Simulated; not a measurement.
# Geometry relaxation, with input and output: Si$_{12}$H$_{4}$N$_{16}$O$_{3}$F$_{4}$ (part 3 of 4)

Continued. System: Si$_{12}$H$_{4}$N$_{16}$O$_{3}$F$_{4}$ (slab, 39 atoms in the cell). Method: DFT PBE+D3(BJ), scalar-relativistic, plane waves, PAW; cutoff 420 eV, 3×2×1 k-mesh, Gaussian smearing of 0.05 eV. The structure derives from an entry of the Crystallography Open Database. The run did not end well. The input holds or restrains some coordinates. It belongs to a series of runs on one base structure; here: 1 O3 a cell, donor, over a bridge F-F site.

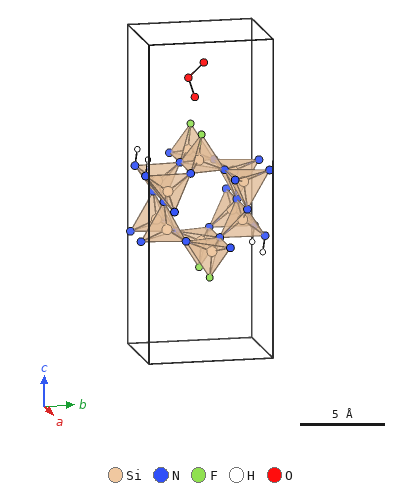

**Figure 1.** The geometry at step 3 of the log (polyhedral view of the cell of the calculation, with the vacuum cut short, seen slightly off an axis; polyhedra are completed across the faces of the cell).

The program's output, continued:
```
  k-point 0: bands = ["-30.0653", "-26.5456", "-26.3707", "-26.2426", "-26.0637", "-23.2474", "-20.1141", "-19.4350", "-19.0980", "-18.3456", "-18.0448", "-18.0386", "-17.9524", "-17.9298", "-17.3841", "-17.3624", "-17.3341", "-17.3182", "-17.2954", "-16.9775", "-16.9661", "-16.9161", "-15.1829", "-11.4668", "-11.4569", "-11.4552", "-11.3160", "-11.3044", "-10.6645", "-10.6017", "-10.4920", "-10.4591", "-10.4443", "-10.3815", "-10.1781", "-9.6055", "-9.3528", "-9.0421", "-9.0120", "-9.0089", "-8.4235", "-8.3946", "-8.3792", "-8.3756", "-8.2198", "-8.1724", "-7.7955", "-7.7741", "-7.5927", "-7.4425", "-7.3363", "-7.3139", "-7.0512", "-6.9811", "-6.9805", "-6.9469", "-6.8196", "-6.8036", "-6.5132", "-6.4714", "-6.4455", "-6.3693", "-6.3159", "-6.2975", "-6.2767", "-6.1961", "-5.8724", "-5.5357", "-5.4701", "-5.3622", "-5.0997", "-5.0809", "-5.0428", "-5.0178", "-4.8688", "-4.3576", "-4.0457", "-4.0267", "-3.8746", "-3.8526", "-3.8268", "-3.8265", "-3.6512", "-3.5202", "-3.4634", "-3.3057", "-3.2066", "-2.2149", "-2.0348", "-1.8716", "1.8508", "2.1507", "2.3332", "2.4684", "2.4696", "2.4824", "2.5014", "2.8085", "3.0772", "3.1770", "3.2909", "3.4238", "3.5939", "3.7211", "3.9676", "4.0720", "4.0824", "4.1999", "4.3713", "4.4587", "4.4637", "4.5482", "4.7928", "4.9939", "5.0131", "5.0538", "5.1048", "5.1843", "5.2017", "5.2541", "5.5929", "5.8527", "5.8661", "5.8980", "6.0068", "6.0936", "6.1414", "6.2094"]
  k-point 1: bands = ["-30.0653", "-26.5456", "-26.3707", "-26.2426", "-26.0637", "-23.2474", "-19.8567", "-19.6488", "-19.2022", "-18.8249", "-17.9954", "-17.8788", "-17.8680", "-17.4554", "-17.4332", "-17.3583", "-17.3211", "-17.2916", "-17.2663", "-17.1440", "-16.9595", "-16.9116", "-15.1830", "-11.8950", "-11.3767", "-11.3738", "-11.0687", "-11.0131", "-10.8209", "-10.7202", "-10.7081", "-10.6664", "-10.6001", "-10.4641", "-10.1803", "-9.3368", "-9.1981", "-9.1647", "-9.1543", "-8.9481", "-8.5063", "-8.4301", "-8.3635", "-8.2674", "-8.0659", "-8.0397", "-7.7195", "-7.6329", "-7.4646", "-7.3381", "-7.3254", "-7.3190", "-7.2649", "-7.2559", "-7.0624", "-6.9842", "-6.8992", "-6.7919", "-6.6335", "-6.4860", "-6.4281", "-6.4096", "-6.1706", "-6.0819", "-6.0487", "-5.8473", "-5.7983", "-5.5836", "-5.3740", "-5.2379", "-5.1749", "-5.1192", "-4.9887", "-4.9106", "-4.8691", "-4.6301", "-4.0479", "-4.0464", "-4.0435", "-3.8526", "-3.7217", "-3.7140", "-3.6554", "-3.6508", "-3.5716", "-3.5463", "-3.5437", "-2.1904", "-2.0186", "-1.8718", "2.3650", "2.4079", "2.4223", "2.5653", "2.6147", "2.8697", "2.8871", "2.9828", "2.9907", "3.4343", "3.4892", "3.4993", "3.6020", "3.7740", "3.8855", "3.9331", "4.0124", "4.0615", "4.1627", "4.2015", "4.2634", "4.3348", "4.4795", "4.5621", "4.6144", "4.6488", "4.6693", "4.6949", "4.8989", "5.1865", "5.3412", "5.3768", "5.5329", "5.6615", "5.9033", "5.9462", "6.0210", "6.3672"]
  k-point 2: bands = ["-30.0653", "-26.5026", "-26.4152", "-26.1986", "-26.1091", "-23.2474", "-19.7983", "-19.1489", "-18.9388", "-18.8016", "-18.4074", "-18.1142", "-18.0354", "-17.8126", "-17.7729", "-17.5832", "-17.3917", "-17.3364", "-17.2175", "-16.9984", "-16.8928", "-16.8643", "-15.1828", "-11.2203", "-11.1186", "-10.9081", "-10.7808", "-10.6142", "-10.6039", "-10.4796", "-10.3633", "-10.3357", "-10.2223", "-10.1762", "-9.5795", "-9.5716", "-9.4383", "-9.2916", "-9.1365", "-8.6268", "-8.4972", "-8.4346", "-8.3536", "-8.3331", "-8.2681", "-8.0111", "-7.8716", "-7.7608", "-7.7006", "-7.5943", "-7.5650", "-7.5060", "-7.4951", "-7.3949", "-7.3810", "-7.2794", "-7.1164", "-6.9980", "-6.9633", "-6.9011", "-6.6461", "-6.5434", "-6.4397", "-6.2685", "-6.2091", "-6.0964", "-5.9711", "-5.9636", "-5.8328", "-5.8055", "-5.4452", "-5.1362", "-4.9183", "-4.8727", "-4.8168", "-4.2925", "-4.1970", "-4.1682", "-3.9418", "-3.9334", "-3.8518", "-3.7412", "-3.6496", "-3.4253", "-3.3719", "-3.3333", "-2.8882", "-2.8688", "-2.5416", "-1.8801", "2.5429", "2.7220", "2.7829", "3.3139", "3.4756", "3.5596", "3.6339", "3.7893", "3.7934", "3.8439", "3.8698", "3.9188", "3.9528", "4.0309", "4.0592", "4.2220", "4.2734", "4.4009", "4.4316", "4.4463", "4.7820", "4.8846", "4.9577", "5.0620", "5.1757", "5.3182", "5.3585", "5.4638", "5.4688", "5.5243", "5.5403", "5.5865", "5.6925", "5.8887", "5.9463", "6.0696", "6.1506", "6.2073"]
  k-point 3: bands = ["-30.0653", "-26.5025", "-26.4151", "-26.1986", "-26.1091", "-23.2474", "-19.5540", "-19.3339", "-18.9103", "-18.7532", "-18.5905", "-18.4737", "-18.1397", "-18.0514", "-17.6533", "-17.2360", "-17.2192", "-17.1243", "-17.0408", "-17.0135", "-16.9511", "-16.9034", "-15.1828", "-11.6143", "-11.1213", "-11.0824", "-10.8184", "-10.7336", "-10.6140", "-10.6033", "-10.4644", "-10.2062", "-10.1759", "-9.9789", "-9.6440", "-9.3159", "-9.3145", "-9.1396", "-9.1364", "-8.8478", "-8.6924", "-8.4077", "-8.3461", "-8.2866", "-8.2814", "-8.0523", "-8.0379", "-7.9404", "-7.8245", "-7.8098", "-7.5833", "-7.4593", "-7.3302", "-7.2301", "-7.0774", "-7.0088", "-6.8481", "-6.8341", "-6.7295", "-6.6828", "-6.6481", "-6.5196", "-6.4670", "-6.3056", "-6.2684", "-6.2299", "-6.1182", "-6.1173", "-5.8733", "-5.7808", "-5.1668", "-5.0367", "-4.8774", "-4.8072", "-4.7171", "-4.4997", "-4.3075", "-4.2437", "-4.0593", "-3.8516", "-3.8004", "-3.6504", "-3.6303", "-3.5155", "-3.5061", "-3.4379", "-3.0625", "-2.9001", "-2.6331", "-1.8802", "2.8344", "2.8910", "3.0095", "3.1992", "3.3251", "3.4129", "3.5737", "3.6227", "3.6683", "3.7788", "3.9623", "3.9905", "4.0165", "4.0695", "4.1358", "4.2839", "4.2994", "4.3575", "4.4752", "4.5082", "4.7027", "4.7423", "4.8742", "4.9498", "5.0087", "5.0961", "5.1250", "5.1902", "5.4235", "5.5208", "5.5545", "5.6130", "5.6941", "5.7193", "5.8103", "5.8472", "5.8669", "5.9944"]
End of that report.
Error: SIGTERM received: cancelled by the caller after 11 completed SCF iterations
```

Trajectory as extended XYZ (Å, eV, eV/Å), 11 frames, from step=1 to step=11:
```
39
Lattice="5.8226 0.0000 0.0000 0.0000 7.6192 0.0000 0.0000 0.0000 28.7893" Properties=species:S:1:pos:R:3:forces:R:3 step=1 energy=-18802.45996
Si    2.1835    4.0309    9.6112    0.0000   0.0097   0.8911
Si    5.0948    4.0309    9.6112    0.0000   0.0098   0.8910
N     0.7278    0.0000   10.0923   -0.0001   0.1015   0.9022
N     3.6391    0.0000   10.0923    0.0001   0.1016   0.9021
N     0.7278    4.8389   10.1147   -0.0001  -0.3917  -0.6312
N     3.6391    4.8389   10.1147    0.0001  -0.3917  -0.6312
N     2.1835    2.4388   10.3118    0.0000   0.4569  -0.4576
N     5.0948    2.4388   10.3118    0.0000   0.4568  -0.4575
Si    0.7278    1.5988   10.7599    0.0002  -0.3672  -0.4103
Si    3.6391    1.5988   10.7599   -0.0002  -0.3673  -0.4105
Si    0.7278    6.2417   11.1431    0.0011   0.4057  -0.5411
Si    3.6391    6.2417   11.1431   -0.0011   0.4060  -0.5415
N     2.1835    6.2097   12.0946    0.0011  -0.2133   0.2372
N     5.0948    6.2097   12.0946   -0.0007  -0.2142   0.2390
N     0.7278    1.4126   12.4852    0.0012   0.0073   0.0007
N     3.6391    1.4126   12.4852   -0.0012   0.0073   0.0008
Si    2.1835    1.3438   13.4425   -0.0001  -0.0266  -0.0012
Si    5.0948    1.3438   13.4425    0.0000  -0.0228   0.0002
Si    2.1835    5.9779   13.8224   -0.0031   0.0214   0.0094
Si    5.0948    5.9779   13.8224    0.0028   0.0195   0.0128
N     0.7278    5.1306   14.2818    0.0092  -0.0166  -0.0032
N     3.6391    5.1306   14.2818   -0.0062  -0.0236   0.0031
N     2.1835    2.7242   14.5135    0.0004   0.0247   0.0404
N     5.0948    2.7242   14.5135    0.0002  -0.0001   0.0100
N     2.1835   -0.0470   14.4437    0.0001   0.0024  -0.0021
N     5.0948   -0.0470   14.4437   -0.0001  -0.0001  -0.0016
Si    0.7278    3.5423   14.9557   -0.0413   0.0039  -0.0984
Si    3.6391    3.5423   14.9557    0.0371  -0.0089  -0.1080
F     2.1835    3.8915    8.0161    0.0000  -0.0005   0.0001
F     5.0948    3.8915    8.0161    0.0000  -0.0005   0.0001
H     0.7278    7.4768    9.0889    0.0000   0.0010   0.0016
H     3.6391    7.4768    9.0889    0.0001   0.0010   0.0016
H     2.1835    0.1006   15.4482    0.0003  -0.0060   0.0097
H     5.0948    0.1006   15.4482   -0.0003  -0.0057   0.0072
F     0.7278    3.7037   16.5519   -0.8500   0.0769  -0.9067
F     3.6391    3.7037   16.5519    0.7751   0.0093  -0.8166
O     2.3192    4.1144   20.3476   -0.3987  -0.8547  -1.6215
O     2.0478    3.2931   19.2981    0.2973   0.3312   2.4261
O     2.1835    3.7037   18.1419    0.1769   0.4575   1.0527
39
Lattice="5.8226 0.0000 0.0000 0.0000 7.6192 0.0000 0.0000 0.0000 28.7893" Properties=species:S:1:pos:R:3:forces:R:3 step=2 energy=-18802.82725
Si    2.1835    4.0309    9.6112   -0.0001   0.0096   0.8900
Si    5.0948    4.0309    9.6112   -0.0002   0.0160   0.8890
N     0.7278    0.0000   10.0923   -0.0023   0.1029   0.8888
N     3.6391    0.0000   10.0923    0.0023   0.1034   0.8884
N     0.7278    4.8389   10.1147   -0.0026  -0.3930  -0.6295
N     3.6391    4.8389   10.1147    0.0023  -0.3932  -0.6296
N     2.1835    2.4388   10.3118   -0.0008   0.4668  -0.4553
N     5.0948    2.4388   10.3118   -0.0008   0.4552  -0.4438
Si    0.7278    1.5988   10.7599    0.0228  -0.3855  -0.4521
Si    3.6391    1.5988   10.7599   -0.0260  -0.3857  -0.4519
Si    0.7278    6.2417   11.1431    0.0136   0.4133  -0.5442
Si    3.6391    6.2417   11.1431   -0.0137   0.4146  -0.5460
N     2.1835    6.2097   12.0946    0.0021  -0.1948   0.1890
N     5.0948    6.2097   12.0946   -0.0069  -0.1824   0.1759
N     0.7292    1.4076   12.4829    0.0247  -0.0168  -0.0064
N     3.6367    1.4076   12.4830   -0.0270  -0.0166  -0.0058
Si    2.1829    1.3412   13.4430   -0.0015  -0.0458  -0.0342
Si    5.0942    1.3344   13.4334    0.0000   0.0472   0.0129
Si    2.1831    5.9791   13.8209   -0.0043  -0.0086  -0.0369
Si    5.0941    5.9787   13.8199    0.0030  -0.0063  -0.0065
N     0.7269    5.1303   14.2698    0.0490   0.0008   0.0003
N     3.6388    5.1299   14.2715   -0.0446  -0.0003   0.0017
N     2.1819    2.7203   14.5158   -0.0041   0.0806   0.0204
N     5.0935    2.7242   14.4836    0.0014  -0.0535  -0.0445
N     2.1830   -0.0480   14.4453    0.0005  -0.0030   0.0214
N     5.0943   -0.0486   14.4431   -0.0009  -0.0078   0.0242
Si    0.7198    3.5414   14.9339    0.0126  -0.0030   0.0334
Si    3.6440    3.5401   14.9346   -0.0052   0.0014   0.0295
F     2.1835    3.8915    8.0161    0.0000   0.0000   0.0004
F     5.0948    3.8915    8.0161    0.0000  -0.0017   0.0016
H     0.7277    7.4769    9.0889   -0.0018  -0.0015  -0.0005
H     3.6393    7.4769    9.0889    0.0021  -0.0013  -0.0005
H     2.1831    0.0988   15.4500    0.0001  -0.0004  -0.0010
H     5.0945    0.1011   15.4475   -0.0006  -0.0015  -0.0070
F     0.6674    3.7101   16.5268   -0.1891   0.0261  -0.3110
F     3.6925    3.7035   16.5282    0.1965   0.0159  -0.3168
O     2.2699    4.1533   20.4707   -0.2120  -1.0572  -1.1053
O     2.1198    3.2605   19.4815    0.2132   0.9650   1.7488
O     2.1914    3.6780   18.3129   -0.0030   0.0356   0.2029
39
Lattice="5.8226 0.0000 0.0000 0.0000 7.6192 0.0000 0.0000 0.0000 28.7893" Properties=species:S:1:pos:R:3:forces:R:3 step=3 energy=-18802.98183
Si    2.1835    4.0309    9.6112   -0.0001   0.0097   0.8911
Si    5.0948    4.0309    9.6112   -0.0001   0.0195   0.8909
N     0.7278    0.0000   10.0923   -0.0032   0.1029   0.8617
N     3.6391    0.0000   10.0923    0.0032   0.1035   0.8613
N     0.7278    4.8389   10.1147   -0.0033  -0.3940  -0.6326
N     3.6391    4.8389   10.1147    0.0031  -0.3943  -0.6328
N     2.1835    2.4388   10.3118   -0.0010   0.4697  -0.4577
N     5.0948    2.4388   10.3118   -0.0008   0.4520  -0.4386
Si    0.7278    1.5988   10.7599    0.0332  -0.3833  -0.4545
Si    3.6391    1.5988   10.7599   -0.0367  -0.3833  -0.4537
Si    0.7278    6.2417   11.1431    0.0152   0.4043  -0.5219
Si    3.6391    6.2417   11.1431   -0.0153   0.4059  -0.5239
N     2.1835    6.2097   12.0946    0.0035  -0.1787   0.1316
N     5.0948    6.2097   12.0946   -0.0070  -0.1676   0.1287
N     0.7302    1.4031   12.4815    0.0196  -0.0214  -0.0223
N     3.6356    1.4032   12.4815   -0.0207  -0.0210  -0.0222
Si    2.1828    1.3384   13.4423   -0.0011  -0.0252  -0.0115
Si    5.0942    1.3303   13.4294   -0.0003   0.0502   0.0292
Si    2.1833    5.9798   13.8192   -0.0030  -0.0249  -0.0199
Si    5.0942    5.9787   13.8187    0.0017  -0.0148   0.0039
N     0.7278    5.1304   14.2637    0.0290   0.0191  -0.0153
N     3.6382    5.1301   14.2660   -0.0270   0.0168  -0.0136
N     2.1818    2.7208   14.5124   -0.0049   0.0469  -0.0143
N     5.0936    2.7234   14.4702    0.0000  -0.0497  -0.0688
N     2.1831   -0.0489   14.4467   -0.0001   0.0055   0.0151
N     5.0943   -0.0496   14.4433   -0.0002  -0.0075   0.0116
Si    0.7178    3.5411   14.9226    0.0247  -0.0039   0.1071
Si    3.6461    3.5396   14.9235   -0.0188   0.0022   0.1043
F     2.1835    3.8915    8.0161    0.0000  -0.0001  -0.0009
F     5.0948    3.8911    8.0161    0.0000  -0.0017   0.0005
H     0.7269    7.4767    9.0890   -0.0020  -0.0031  -0.0042
H     3.6403    7.4768    9.0890    0.0023  -0.0029  -0.0042
H     2.1833    0.0979   15.4514   -0.0001   0.0006  -0.0029
H     5.0943    0.1010   15.4473   -0.0005   0.0018  -0.0050
F     0.6474    3.7143   16.5129    0.0497   0.0020  -0.0825
F     3.7108    3.7054   16.5149   -0.0471   0.0015  -0.0742
O     2.2823    4.1612   20.6037   -0.1615  -0.7895  -0.5451
O     2.1206    3.2476   19.6722    0.1872   0.8646   1.1117
O     2.1814    3.6348   18.4830   -0.0180  -0.1138  -0.1271
39
Lattice="5.8226 0.0000 0.0000 0.0000 7.6192 0.0000 0.0000 0.0000 28.7893" Properties=species:S:1:pos:R:3:forces:R:3 step=4 energy=-18803.06253
Si    2.1835    4.0309    9.6112   -0.0001   0.0085   0.8914
Si    5.0948    4.0309    9.6112   -0.0002   0.0127   0.8948
N     0.7278    0.0000   10.0923   -0.0025   0.0973   0.8642
N     3.6391    0.0000   10.0923    0.0024   0.0980   0.8637
N     0.7278    4.8389   10.1147   -0.0011  -0.3903  -0.6369
N     3.6391    4.8389   10.1147    0.0011  -0.3906  -0.6369
N     2.1835    2.4388   10.3118   -0.0013   0.4571  -0.4617
N     5.0948    2.4388   10.3118   -0.0011   0.4466  -0.4512
Si    0.7278    1.5988   10.7599    0.0126  -0.3601  -0.3831
Si    3.6391    1.5988   10.7599   -0.0169  -0.3603  -0.3815
Si    0.7278    6.2417   11.1431    0.0018   0.3920  -0.5028
Si    3.6391    6.2417   11.1431   -0.0020   0.3939  -0.5045
N     2.1835    6.2097   12.0946    0.0046  -0.1977   0.2223
N     5.0948    6.2097   12.0946   -0.0063  -0.2173   0.2212
N     0.7291    1.4077   12.4846   -0.0243   0.0356   0.0113
N     3.6364    1.4079   12.4847    0.0258   0.0351   0.0110
Si    2.1826    1.3463   13.4455    0.0014   0.0297   0.0318
Si    5.0940    1.3427   13.4418   -0.0004  -0.0510   0.0120
Si    2.1833    5.9816   13.8227    0.0015   0.0149   0.0613
Si    5.0944    5.9767   13.8225   -0.0011   0.0131   0.0299
N     0.7301    5.1325   14.2810   -0.0556  -0.0050  -0.0150
N     3.6363    5.1325   14.2837    0.0536  -0.0049  -0.0172
N     2.1822    2.7301   14.5213    0.0000  -0.0815   0.0018
N     5.0939    2.7264   14.5034   -0.0018   0.0075   0.0146
N     2.1828   -0.0427   14.4479    0.0012  -0.0160  -0.0245
N     5.0942   -0.0491   14.4452   -0.0001   0.0448  -0.0537
Si    0.7231    3.5454   14.9579   -0.0137   0.0065  -0.0804
Si    3.6416    3.5443   14.9593    0.0112   0.0072  -0.0783
F     2.1835    3.8914    8.0161    0.0000   0.0003  -0.0012
F     5.0948    3.8905    8.0162    0.0000   0.0013  -0.0023
H     0.7236    7.4761    9.0888    0.0014   0.0036   0.0088
H     3.6440    7.4762    9.0888   -0.0009   0.0035   0.0089
H     2.1824    0.1112   15.4517    0.0001  -0.0368  -0.0031
H     5.0939    0.0943   15.4500   -0.0005   0.0151   0.0135
F     0.6853    3.7147   16.5507   -0.0001   0.0095  -0.1089
F     3.6735    3.7063   16.5533    0.0097   0.0132  -0.1191
O     2.2939    4.1334   20.7518   -0.0232  -0.0285  -0.3728
O     2.1646    3.2107   19.8638   -0.0012  -0.2750   0.6486
O     2.1788    3.5199   18.6411    0.0257   0.2655   0.0275
```

The PBE+D3(BJ) relaxation behind this (39 atoms in its input) was stopped at its time limit after 18 min of wall time on 4 threads of AMD EPYC 7571, with a peak memory of 2.8 GiB. The command was `dft run input.yaml --threads 4 --pin off --max-ram 10240MiB --backend cpu --events-out ev --progress --plain --runs-dir out`. The host was shared, so the time is rough. The program was a development build.
